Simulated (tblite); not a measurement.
Saddle-point search, with input and output: C3H7B

System: C3H7B.
Method: GFN2-xTB saddle search (eigenvector following) and harmonic vibrations, gas phase (tblite 0.8.0).

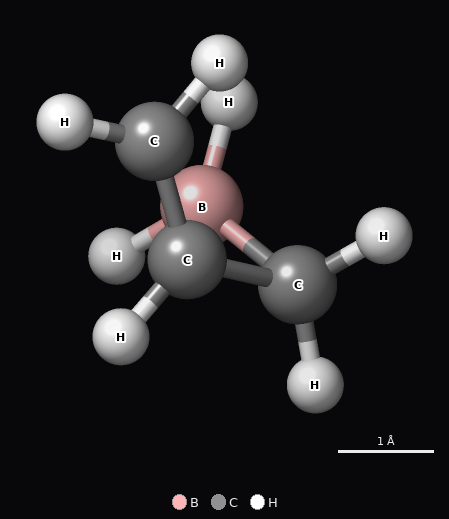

**Figure 1.** The input geometry (ball-and-stick view, seen at a tilt).

The input:
```
{"job": {"xc": "GFN2-xTB", "basis": "xTB", "kind": "saddle"}, "charge": 0, "multiplicity": 1}
B      1.036684     0.324927     0.416761
C      0.587286    -0.961310    -0.410108
C     -0.491616     0.019465    -0.636733
C     -1.287713     0.453947     0.357958
H      1.009444     0.263322     1.584091
H      1.573764     1.228664    -0.101805
H      0.306771    -1.825559     0.180014
H      1.094468    -1.261556    -1.318627
H     -0.498179     0.542027    -1.584248
H     -1.379354    -0.077518     1.288450
H     -1.951554     1.293590     0.224249
```

The first line tells a small driver script what to run in tblite; the rest is the geometry in Å.

Run as:
```bash
OMP_NUM_THREADS=1 python <driver script> task.json out
```

The program's output:
```
step      E/eV     max force
  0    -303.90870   0.0371
  1    -303.90377   0.0551
  2    -303.90431   0.0525
  3    -303.90424   0.0128
  4    -303.90426   0.0035
lowest wavenumbers (cm-1): -129.2 357.0 497.4 655.3 721.6 746.6
```

Trajectory as extended XYZ (Å, eV, eV/Å), 5 frames, from step=0 to step=4:
```
11
Properties=species:S:1:pos:R:3:forces:R:3 step=0 energy=-303.90870
B     1.0367    0.3249    0.4168    0.0190  -0.0190  -0.0120
C     0.5873   -0.9613   -0.4101   -0.0220  -0.0020   0.0070
C    -0.4916    0.0195   -0.6367   -0.0080   0.0180  -0.0050
C    -1.2877    0.4539    0.3580   -0.0110  -0.0060   0.0010
H     1.0094    0.2633    1.5841   -0.0080   0.0180  -0.0170
H     1.5738    1.2287   -0.1018    0.0300  -0.0210   0.0060
H     0.3068   -1.8256    0.1800   -0.0110   0.0030   0.0030
H     1.0945   -1.2616   -1.3186    0.0100   0.0240   0.0200
H    -0.4982    0.5420   -1.5842   -0.0030   0.0170  -0.0050
H    -1.3794   -0.0775    1.2884    0.0210  -0.0030   0.0120
H    -1.9516    1.2936    0.2242   -0.0170  -0.0280  -0.0110
11
Properties=species:S:1:pos:R:3:forces:R:3 step=1 energy=-303.90377
B     0.9508    0.3487    0.4100    0.0160   0.0230   0.0300
C     0.5795   -0.9792   -0.4219   -0.0170   0.0070  -0.0120
C    -0.4863   -0.0025   -0.6579   -0.0550   0.0030  -0.0010
C    -1.2297    0.4666    0.3739    0.0400  -0.0120  -0.0060
H     0.9513    0.2608    1.5759    0.0270  -0.0080  -0.0130
H     1.5094    1.2491   -0.0936    0.0160  -0.0060   0.0030
H     0.3104   -1.8400    0.1769    0.0010   0.0090   0.0060
H     1.1243   -1.2713   -1.3107   -0.0130   0.0140   0.0220
H    -0.4986    0.5263   -1.6020    0.0010   0.0000   0.0010
H    -1.3445   -0.0893    1.2878   -0.0280   0.0090  -0.0230
H    -1.8666    1.3309    0.2616    0.0120  -0.0380  -0.0070
11
Properties=species:S:1:pos:R:3:forces:R:3 step=2 energy=-303.90431
B     0.9169    0.3613    0.4095   -0.0160   0.0170   0.0470
C     0.5747   -0.9838   -0.4267   -0.0100  -0.0110  -0.0150
C    -0.4884   -0.0144   -0.6682   -0.0260   0.0130   0.0210
C    -1.2049    0.4726    0.3799    0.0440  -0.0210   0.0120
H     0.9477    0.2489    1.5740    0.0100  -0.0030  -0.0380
H     1.4794    1.2629   -0.0881    0.0100  -0.0040  -0.0010
H     0.3153   -1.8410    0.1813    0.0040   0.0120   0.0020
H     1.1328   -1.2753   -1.3066   -0.0070   0.0060   0.0080
H    -0.5001    0.5181   -1.6102    0.0020  -0.0030  -0.0010
H    -1.3449   -0.0960    1.2830   -0.0160   0.0200  -0.0320
H    -1.8286    1.3468    0.2722    0.0050  -0.0260  -0.0040
11
Properties=species:S:1:pos:R:3:forces:R:3 step=3 energy=-303.90424
B     0.9387    0.3551    0.4108   -0.0060   0.0010   0.0070
C     0.5761   -0.9791   -0.4235    0.0010  -0.0050  -0.0040
C    -0.4892   -0.0073   -0.6629   -0.0010   0.0040   0.0080
C    -1.2195    0.4688    0.3762    0.0100  -0.0070   0.0040
H     0.9588    0.2527    1.5751    0.0000   0.0010  -0.0070
H     1.5004    1.2546   -0.0910    0.0030  -0.0020  -0.0010
H     0.3119   -1.8369    0.1816    0.0000   0.0020   0.0000
H     1.1263   -1.2720   -1.3076   -0.0010   0.0010   0.0010
H    -0.5003    0.5235   -1.6059    0.0010   0.0000   0.0010
H    -1.3504   -0.0936    1.2836    0.0000   0.0040  -0.0060
H    -1.8529    1.3344    0.2636   -0.0070   0.0010  -0.0020
11
Properties=species:S:1:pos:R:3:forces:R:3 step=4 energy=-303.90426
B     0.9367    0.3558    0.4106    0.0020   0.0020   0.0020
C     0.5760   -0.9796   -0.4238   -0.0020   0.0000   0.0000
C    -0.4887   -0.0074   -0.6628   -0.0010  -0.0010  -0.0020
C    -1.2181    0.4691    0.3769    0.0020  -0.0010   0.0020
H     0.9575    0.2529    1.5745    0.0010  -0.0010   0.0000
H     1.5004    1.2542   -0.0912    0.0000   0.0000   0.0000
H     0.3121   -1.8371    0.1816    0.0000   0.0000   0.0000
H     1.1266   -1.2721   -1.3076    0.0000   0.0000   0.0000
H    -0.5000    0.5236   -1.6056    0.0000   0.0000   0.0000
H    -1.3501   -0.0937    1.2836   -0.0010   0.0000  -0.0010
H    -1.8523    1.3343    0.2639   -0.0020   0.0010   0.0000
```

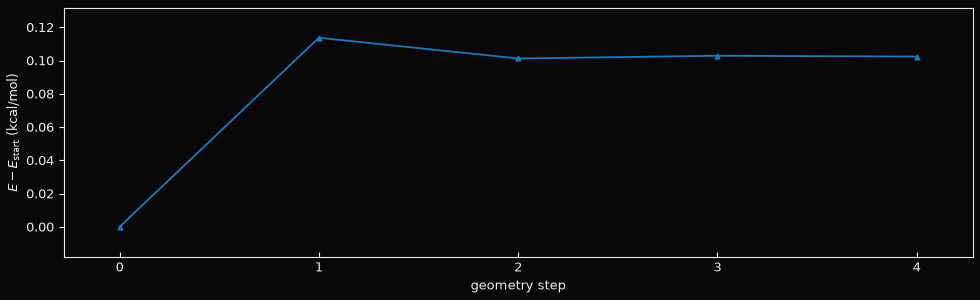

**Figure 2.** Progress of the saddle-point search, step by step (steps are counted from 0).

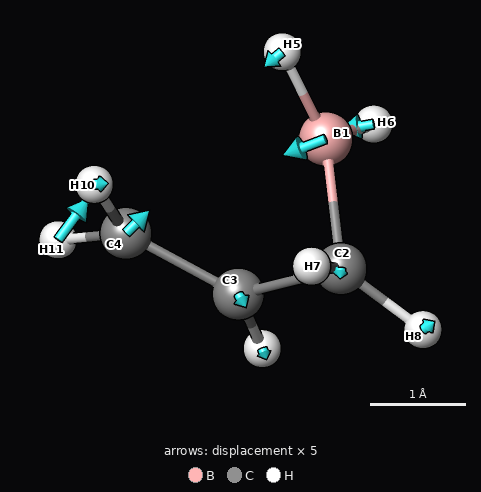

**Figure 3.** The starting structure with the displacements as teal arrows, magnified 5 times (ball-and-stick view, seen at a tilt). The two geometries are laid on each other by the best rigid fit. The energy rises by 0.10 kcal/mol in 4 geometry steps. Largest force component: 0.03 eV/Å at the start, 0.002 eV/Å at the end. The atom that moves furthest after the best rigid fit is H11 (0.11 Å). By element the largest moves are H 0.11 Å, B 0.10 Å, C 0.07 Å. Among the contacts that change: B1–C2 1.594 → 1.615 Å, C2–C3 1.476 → 1.461 Å, C3–C4 1.346 → 1.356 Å. Among the angles that change: B1–C2–C3 75.5° → 72.4°, C2–C3–C4 122.2° → 120.0°. (Atoms are counted from 1 in the order of the input.)

Results in brief:

| quantity | value |
| --- | --- |
| outcome | converged |
| total energy | −303.9043 eV |
| point group | C1 |
| hardware | 1 CPU thread, shared host |
| wall time | 0.63 s |
| peak memory | 0.19 GiB |

Hardware: one thread of Arm Neoverse V1. The machine was shared with other jobs.
